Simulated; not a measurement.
## Electronic structure of AlBH₄NSb (SMILES [BH]1[NH][SbH][AlH]1) in real space

```
atom    x (Å)    y (Å)    z (Å)
   B  -0.9103   0.7599  -0.2351
   N   0.3988   1.0610   0.1410
  Sb   1.8676  -0.4393   0.0012
  Al  -0.5914  -1.2987  -0.6848
   H  -1.7807   1.5860  -0.2122
   H   0.6670   1.9898   0.4473
   H   1.6264  -1.0060   1.6094
   H  -1.1850  -2.7099  -1.1226
```

Geometry: PBE0-D4/def2-TZVP; core potentials replace the inner electrons of Sb.

The calculation used RKS PBE0-D4/def2-TZVPP.

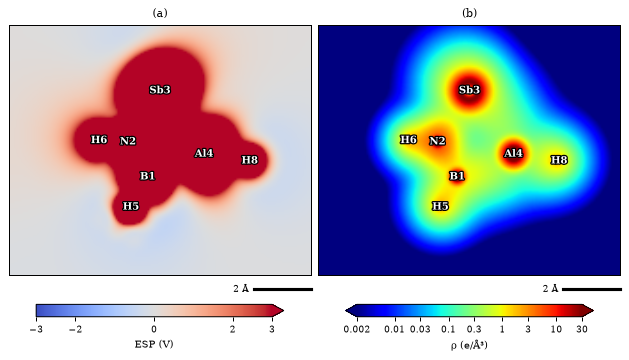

Figure 1. (a) electrostatic potential; (b) electron density on the plane of atoms N2, B1 and H5.

Question: Interpret the plot.

Answer:
- The section cuts through B, N, Sb, Al and H sites.
- B–N (1.39 Å): ρ is about 2 e/Å³ halfway.
- Sb–N (2.10 Å): the density is about 0.71 e/Å³ at the midpoint.
- Al–B (2.13 Å): ρ is about 0.56 e/Å³ halfway.
- Al–Sb (2.69 Å): the density is about 0.4 e/Å³ at the midpoint, with its minimum of 0.33 e/Å³ about 0.9 Å from Al.
- N–H (1.01 Å): ρ at the midpoint is about 2.9 e/Å³.
- In this plane, outside the dense part of the molecule, the potential is most negative (−0.5 V) near H5.

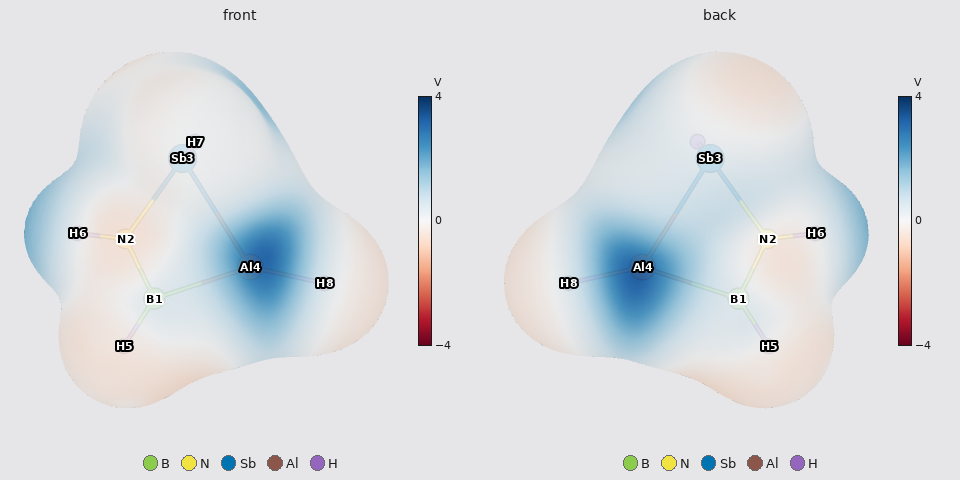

Figure 2. The molecular electrostatic potential painted on the density surface at 0.002 e/bohr³, seen from the front and from behind; red is negative and blue positive.

Question: Which sites attract a positive test charge, and which a negative one?

Answer: A positive charge is drawn to the negative regions and a negative charge to the positive ones. The most negative region (about −0.5 V) lies over H5, the most positive (about +3.1 V) over Al4.

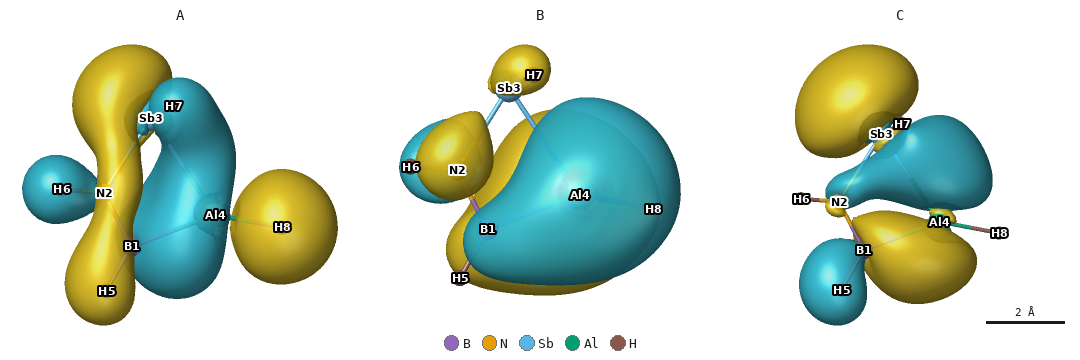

Figure 3. Three frontier orbitals at ±0.06 Å⁻³ᐟ² (yellow and cyan are the two phases), in no order.

Question: Order the three orbitals by energy and name them.

Answer: A is the HOMO−1 (−7.42 eV). By Hirshfeld shares it lies mainly on Al4 (about 25 %), B1 (about 20 %), Sb3 (about 20 %), H8 (about 15 %) and N2 (about 10 %). C is the HOMO (−6.01 eV). Its weight (Hirshfeld) is mainly on Sb3 (about 50 %), Al4 (about 25 %) and B1 (about 15 %). B is the LUMO (−2.07 eV). Its weight (Hirshfeld) is mainly on Al4 (about 60 %), B1 (about 15 %), Sb3 (about 10 %) and N2 (about 5 %).

Question: What is the HOMO–LUMO gap?

Answer: 3.94 eV between the orbital energies.

The PBE0-D4/def2-TZVPP single point behind this (8 atoms in its input) took 3.8 s (wall time) on 2 threads of Arm Neoverse V2. The command was `dft run in.yaml --threads 2 --pin off --events-out ev --progress --plain --max-ram 4352MiB`. The host was shared, so the time is rough. The program was a development build.
